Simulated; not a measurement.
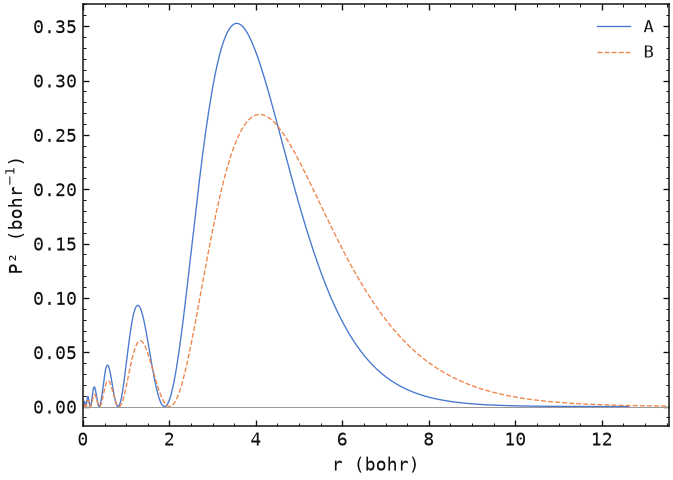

Two nuclei with the same 88 electrons, [Rn] 7s2, were computed: Ac⁺; Ra. Level of theory: scalar-relativistic Kohn-Sham, exchange-only LDA, spin-polarised, spherical densities, finite nucleus. Computed with the in-house radial solver.

The plot shows P² of the 7s up orbital in both runs (large components where relativistic).

Question: Which curve belongs to which run?

Answer: A is Ac⁺ (⟨r⟩ = 3.98 bohr, eigenvalue −8.52 eV); B is Ra (⟨r⟩ = 4.84 bohr, eigenvalue −2.64 eV). The larger nuclear charge pulls the orbital in.

Timing: two timed runs behind this took 11 s of wall time each, on one thread (processor not recorded).
